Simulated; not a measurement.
# TaSeS: single-point calculation

The run: single-point calculation of TaSeS (slab, 6 atoms in the cell). Method and program: DFT PBE+D3(BJ), scalar-relativistic, plane waves, PAW, no spin polarisation.

Figures and captions count atoms from 1; the log counts them from 0 in places.

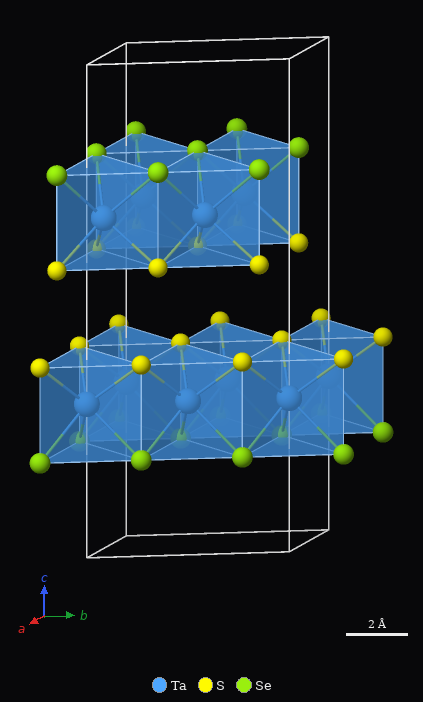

The input geometry (polyhedral view of the 1 × 2 repeat of the cell, with the vacuum cut short, seen slightly off an axis; polyhedra are completed across the faces of the cell).

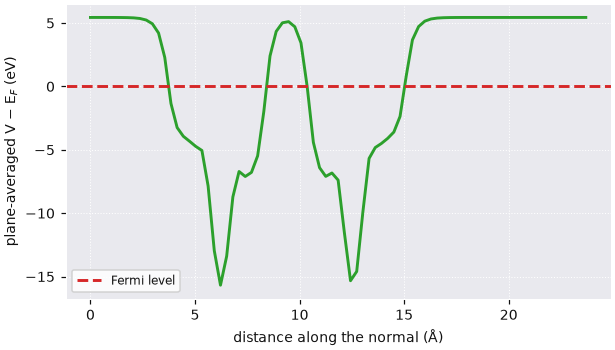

Plane average of the electrostatic potential energy of an electron across the cell, from the Fermi level. The vacuum level lies 5.44 eV above the Fermi level.

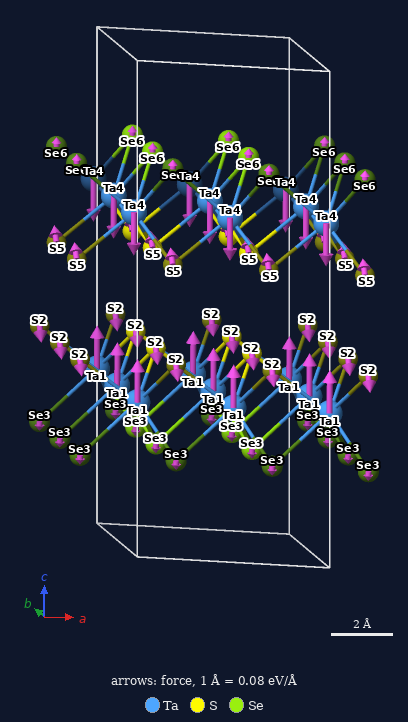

Forces on the atoms as pink arrows (ball-and-stick view of the 2 × 2 repeat of the cell, with the vacuum cut short, seen slightly off an axis; neighbours outside the cell are drawn fainter; atoms are numbered from 1 in the order of the input). The largest act on Ta1, Ta4 (0.12 eV/Å); S2, S5 (0.05 eV/Å). The geometry is not a stationary point of this energy.

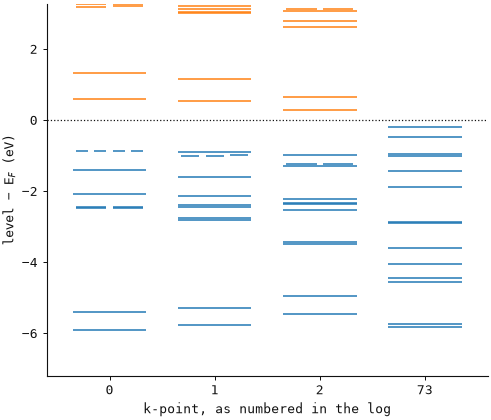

Kohn–Sham levels near the Fermi level (dotted) at the few k-points that the log prints; levels within 0.02 eV of each other stand side by side. The system is metallic on the full mesh.

The input and output of the run follow.

## Input
```yaml
crystal:
  lattice:
    - [3.3748481148, 0.0, 0.0]
    - [-1.6874240574, 2.9227042014, 0.0]
    - [0.0, 0.0, 23.9821473713]
  atoms:
    - { symbol: Ta, position: [0.0, 0.0, 0.2597036468] }
    - { symbol: S, position: [0.3333333333, 0.6666666667, 0.3227848435] }
    - { symbol: Se, position: [0.3333333333, 0.6666666667, 0.1876395775] }
    - { symbol: Ta, position: [0.0, 0.1666666667, 0.5230514201] }
    - { symbol: S, position: [0.3333333333, 0.8333333333, 0.4599702235] }
    - { symbol: Se, position: [0.3333333333, 0.8333333333, 0.5951154895] }
basis:
  ecutwfc: 420
kpoints:
  mp_grid: { grid: [12, 12, 1] }
hamiltonian:
  xc: pbe
  dispersion: d3bj
scf:
  occupations: { method: gaussian, width: 0.1 }
output:
  forces: true
  eigenvalues: true
efield:
  axis: 3
  dipole_correction: true
  ramp_width: 0.04
```

Launch command:
```bash
dft run input.yaml --threads 1 --pin off --max-ram 3072MiB --backend cpu --events-out ev --progress --plain --runs-dir out
```

## What the program printed
```
Engine: dft, x86_64-unknown-linux-gnu
Pseudopotentials: kind: paw
Pseudopotential: Ta, paw, valence charge 13, recommended cutoff 420 eV (normal), Ta.paw
Pseudopotential: S, paw, valence charge 6, recommended cutoff 420 eV (normal), S.paw
Pseudopotential: Se, paw, valence charge 16, recommended cutoff 420 eV (normal), Se.paw
Functional definition: PBE
  parameter kappa = 0.804
  parameter beta = 0.06672455060314922
  exchange = pbe_x(kappa = kappa, mu = beta*pi^2/3)
  correlation = pbe_c(beta = beta)
Crystal: 6 atoms, lattice volume = 236.552 Å³
Basis set: ecut = 420 eV, 4665 PW (Γ), exchange–correlation on 48×48×324 points (8 copies of the dense FFT grid, shifted against one another)
Bands: 42, of which v1, the nominal top of the filled ones, is band 35 counted from 1 (34 counted from 0)
Symmetry: 1 space group operations
k-points: 74 of 144 (time reversal used)
Non-local potential: Ta, projectors of the file, l = 0: 3, l = 1: 2, l = 2: 2, l = 3: 1
Non-local potential: S, projectors of the file, l = 0: 2, l = 1: 2, l = 2: 2
Non-local potential: Se, projectors of the file, l = 0: 2, l = 1: 2, l = 2: 3, l = 3: 1
PAW form: soft (Blöchl's): semilocal exchange-correlation on the pseudo side does not see the compensation charge
PAW one-centre angular grid: Ta, 590 points (default); XC on 64 Gauss nodes
PAW one-centre angular grid: S, 110 points (default); XC on 64 Gauss nodes
PAW one-centre angular grid: Se, 590 points (default); XC on 64 Gauss nodes
Initial density: superposition of atomic densities (neutral atoms: chi_scale 0, normalization atom), corrected by the library's trained network
Initial wavefunctions: pseudopotential atomic-orbital guess
Functional: x = pbe(κ = 0.804, μ = 0.2195149727645171), c = pbe(β = 0.06672455060314922)
SCF iter   1: F=—  HF=-32614.510451 eV  |F-HF|=—  |Δ(HF+E_count)|=         —  Δρ=4.61e-3  dr2=6.38e-1  ethr=1.77e-3  p=-0.000 e·Å  D=-1.24e-5 V/Å  ΔV_dip=0.00 eV  dr2_dipole=1.28e-7  V_vac-E_F(+/−)=4.80/4.80 eV  ⟨swp⟩=7.5  Hψ=13001  notcnv=0  defer=15
efield: sawtooth ramp at fractional position 0.8714 (placed from the atoms, in the widest stretch of the axis that holds none; the zero of the levels goes with the place), width 0.0400; the density the first Hamiltonian is built on has a dipole p = -0.000 e·Å; the dipole correction subtracts the counter field D = -1.24e-5 V/Å, which shifts the + side's vacuum level by +0.00 eV against the − side's; the planar-averaged density in the ramp window peaks in size at 6.1e-5 e/Å³
preconditioner: auto → LDOS  [metal: Δε(μ)=0.042 eV  Ē_g=8.162 eV  σ=0.100 eV  W_gap=0.23  n_scr=46 (ndim 8)  ℏωp=14.1 eV  f_vac=0.466  D(μ)=5.85/eV (n_scr^D=16)  β→1.0]
SCF iter   2: F=—  HF=-32614.486662 eV  |F-HF|=—  |Δ(HF+E_count)|=   2.38e-2  Δρ=3.11e-3  dr2=7.25e-2  ethr=9.11e-4  p=0.001 e·Å  D=5.52e-4 V/Å  ΔV_dip=-0.01 eV  dr2_dipole=6.51e-5  V_vac-E_F(+/−)=5.71/5.72 eV  ⟨swp⟩=2.3  Hψ=4491  notcnv=0  defer=105
SCF iter   3: F=—  HF=-32614.473294 eV  |F-HF|=—  |Δ(HF+E_count)|=   1.34e-2  Δρ=1.14e-3  dr2=2.45e-2  ethr=1.04e-4  p=-0.001 e·Å  D=-5.44e-4 V/Å  ΔV_dip=0.01 eV  dr2_dipole=2.02e-5  V_vac-E_F(+/−)=5.37/5.36 eV  ⟨swp⟩=2.0  Hψ=4488  notcnv=0  defer=105
SCF iter   4: F=—  HF=-32614.471930 eV  |F-HF|=—  |Δ(HF+E_count)|=   1.36e-3  Δρ=4.57e-4  dr2=5.90e-3  ethr=3.50e-5  p=0.000 e·Å  D=1.27e-4 V/Å  ΔV_dip=-0.00 eV  dr2_dipole=9.79e-7  V_vac-E_F(+/−)=5.41/5.41 eV  ⟨swp⟩=1.6  Hψ=3142  notcnv=0  defer=105
SCF iter   5: F=—  HF=-32614.471659 eV  |F-HF|=—  |Δ(HF+E_count)|=   2.71e-4  Δρ=1.23e-4  dr2=1.43e-4  ethr=8.43e-6  p=-0.000 e·Å  D=-9.38e-5 V/Å  ΔV_dip=0.00 eV  dr2_dipole=1.44e-8  V_vac-E_F(+/−)=5.44/5.44 eV  ⟨swp⟩=2.0  Hψ=3546  notcnv=0  defer=105
SCF iter   6: F=—  HF=-32614.471676 eV  |F-HF|=—  |Δ(HF+E_count)|=   1.69e-5  Δρ=3.98e-5  dr2=5.34e-6  ethr=2.04e-7  p=0.000 e·Å  D=6.69e-5 V/Å  ΔV_dip=-0.00 eV  dr2_dipole=3.95e-7  V_vac-E_F(+/−)=5.44/5.45 eV  ⟨swp⟩=2.2  Hψ=4276  notcnv=0  defer=105
SCF iter   7: F=—  HF=-32614.471617 eV  |F-HF|=—  |Δ(HF+E_count)|=   5.92e-5  Δρ=1.61e-5  dr2=2.35e-6  ethr=7.62e-9  p=-0.000 e·Å  D=-7.33e-5 V/Å  ΔV_dip=0.00 eV  dr2_dipole=4.11e-8  V_vac-E_F(+/−)=5.45/5.44 eV  ⟨swp⟩=2.7  Hψ=6071  notcnv=0  defer=105
SCF iter   8: F=—  HF=-32614.471617 eV  |F-HF|=—  |Δ(HF+E_count)|=   1.26e-7  Δρ=5.71e-6  dr2=2.35e-7  ethr=3.36e-9  p=0.000 e·Å  D=3.48e-6 V/Å  ΔV_dip=-0.00 eV  dr2_dipole=1.42e-9  V_vac-E_F(+/−)=5.44/5.45 eV  ⟨swp⟩=2.0  Hψ=3860  notcnv=0  defer=105
SCF iter   9: F=-32614.471617 eV  HF=-32614.471617 eV  |F-HF|=2.07e-8  |Δ(HF+E_count)|=   9.63e-8  Δρ=2.14e-6  dr2=1.50e-8  ethr=1.43e-10  p=-0.000 e·Å  D=-6.10e-6 V/Å  ΔV_dip=0.00 eV  dr2_dipole=2.14e-9  V_vac-E_F(+/−)=5.45/5.45 eV  ⟨swp⟩=12.7  Hψ=14384  notcnv=0
SCF 1 converged in 9 iterations: F = -32614.471617 eV  dr2 = 1.50e-8
  greatest PAW one-centre occupation: 1.000 electrons in one spin orbital (limit 2), on the Se atom at site 5 (counted from 0), in its partial waves of l = 2
SCF converged after 9 iterations
Free energy (F): -32614.471617 eV
Harris-Foulkes:  -32614.471617 eV  (|F-HF|=2.07e-8)
Internal energy: -32614.443351 eV  (E = F + TS)
E sigma→0 (E₀):  -32614.457484 eV
Entropy (-TS):   -0.028266 eV (-4.711 meV/atom)
Fermi energy:    2.899880 eV
Dipole field:    D = 0.000051 V/Å  (p = 0.000067 e·Å, saw-weighted, corrected)
Work function:   Φ+ = 5.4443 eV   Φ− = 5.4456 eV
Levels:          The Fermi level and band energies are counted from a zero that moves with the ramp; work functions are not
--- Per-component energies (eV) ---
  E_band       = -1600.898052
  E_kinetic    = 1184.636118
  E_local      = -43476.774740  (includes V_loc(G=0)·N_el)
  E_nonlocal   = -1106.203524
  E_hartree    = 21188.272494
  E_xc         = -841.014209
  E_vxc        = -781.210713  (∫ρ·V_xc dr)
  E_paw        = -21816.257911  (= ΣΔE_a)
  E_vpaw       = 202.121586  (= ΣTr[D̂ρ^β])
  E_aug_tail   = -0.000873  (compensation charges beyond the density's cutoff)
  E_efield     = 0.000000  (sawtooth field / dipole correction)
  E_vefield    = 0.000000  (∫n·V_field dr)
  E_ewald      = 12254.987574
  E_disp       = -2.088280  (pairwise vdW)
  E_smearing   = -0.028266  (= −TS)
  E_closure    = 0.000000  (closes the sum)
  Σ components = -32614.471617   (vs F -32614.471617, Δ=0.00e0)
--- Forces (eV/Å), atoms counted from 1 ---
  atom   1  Ta     0.00168057    -0.00237565     0.11726108
  atom   2  S      0.01330777    -0.02407241    -0.04206423
  atom   3  Se    -0.00079907     0.00187144    -0.02541497
  atom   4  Ta    -0.00121715     0.00264321    -0.11724760
  atom   5  S     -0.01419343     0.02356105     0.04203579
  atom   6  Se     0.00122134    -0.00162793     0.02541129
  max |Σ_I F_I| component: 1.86e-5 eV/Å
--- Band table (eV; the first three rows and the last of 74) ---
  k-point 0: bands = ["-65.1184", "-65.1184", "-44.1762", "-44.1762", "-44.1762", "-44.1762", "-44.1457", "-44.1457", "-44.1455", "-44.1455", "-44.1331", "-44.1331", "-31.6364", "-31.6364", "-31.5354", "-31.5354", "-31.5340", "-31.5340", "-11.2907", "-11.2156", "-9.9660", "-9.8218", "-2.9938", "-2.4955", "0.4209", "0.4267", "0.4437", "0.4509", "0.8117", "1.5040", "2.0184", "2.0212", "2.0293", "2.0320", "3.4861", "4.2367", "6.0974", "6.1165", "6.1543", "6.1626", "6.2182", "6.2273"]
  k-point 1: bands = ["-65.1176", "-65.1176", "-44.1762", "-44.1762", "-44.1760", "-44.1760", "-44.1457", "-44.1457", "-44.1455", "-44.1455", "-44.1330", "-44.1330", "-31.6329", "-31.6329", "-31.5532", "-31.5521", "-31.5394", "-31.5383", "-11.1974", "-11.1216", "-9.9286", "-9.7873", "-2.8767", "-2.3779", "0.0842", "0.1454", "0.4680", "0.4991", "0.7560", "1.2934", "1.8876", "1.8944", "1.9051", "2.0110", "3.4361", "4.0545", "5.9034", "5.9506", "6.0257", "6.1207", "6.1883", "6.2859"]
  k-point 2: bands = ["-65.1156", "-65.1155", "-44.1762", "-44.1762", "-44.1754", "-44.1754", "-44.1459", "-44.1458", "-44.1457", "-44.1456", "-44.1327", "-44.1327", "-31.6234", "-31.6233", "-31.6019", "-31.6008", "-31.5507", "-31.5495", "-10.9327", "-10.8548", "-9.8223", "-9.6900", "-2.5541", "-2.0564", "-0.5895", "-0.5168", "0.3632", "0.5345", "0.5802", "0.6916", "1.6027", "1.6728", "1.6758", "1.9220", "3.1965", "3.5563", "5.5278", "5.7018", "5.9577", "6.0161", "6.0356", "6.4949"]
  k-point 73: bands = ["-65.1070", "-65.1070", "-44.1761", "-44.1761", "-44.1730", "-44.1730", "-44.1468", "-44.1466", "-44.1460", "-44.1459", "-44.1315", "-44.1315", "-31.7972", "-31.7960", "-31.5963", "-31.5952", "-31.5835", "-31.5835", "-9.6476", "-9.5348", "-9.2644", "-9.2156", "-2.9246", "-2.8316", "-1.6444", "-1.5405", "-1.1442", "-0.7011", "-0.0084", "0.0438", "1.0286", "1.4793", "1.8988", "1.9353", "2.4325", "2.6981", "6.3073", "6.3219", "6.5666", "6.5972", "6.9965", "7.1380"]
```

## Summary

```json
{"quantity": "outcome", "value": "converged"}
{"quantity": "electrons treated", "value": "70"}
{"quantity": "free energy", "value": "−32614.4716 eV"}
{"quantity": "work function, top face", "value": "5.44 eV"}
{"quantity": "work function, bottom face", "value": "5.45 eV"}
{"quantity": "Fermi energy", "value": "2.900 eV"}
{"quantity": "gap on the k-point mesh", "value": "none (metallic)"}
{"quantity": "work function (upper face)", "value": "5.44 eV"}
{"quantity": "largest force (length of the vector)", "value": "0.117 eV/Å"}
{"quantity": "hardware", "value": "1 thread of Intel Xeon @ 2.50GHz (Skylake/Cascade Lake), 64 GiB of memory available, shared host"}
{"quantity": "wall time", "value": "55 s"}
{"quantity": "peak memory", "value": "0.79 GiB"}
```

## Remarks

Spin–orbit coupling is left out, which matters for Ta.
